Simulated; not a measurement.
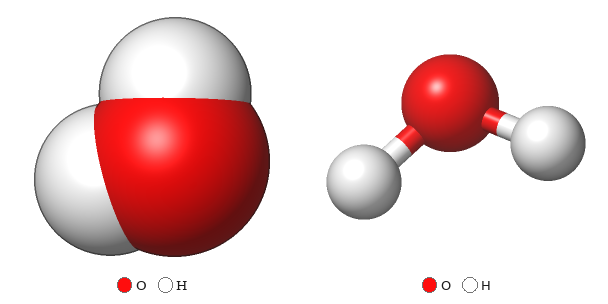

Simulated data, not a measurement (program: the program).

Two views of one molecule.

> What is the molecular formula?

H₂O, 3 atoms: 2 hydrogen and 1 oxygen.

> How many bonds of each kind are drawn?

2 O–H. Sticks follow a distance rule.

> Give the symmetry (Schoenflies symbol).

C2v.

Cost: the PBE0-D4/def2-TZVP relaxation behind this (3 atoms in its input) took 0.35 s (wall time) on 4 threads of AMD EPYC 9R45. The host was shared with other jobs. The program was a development build.
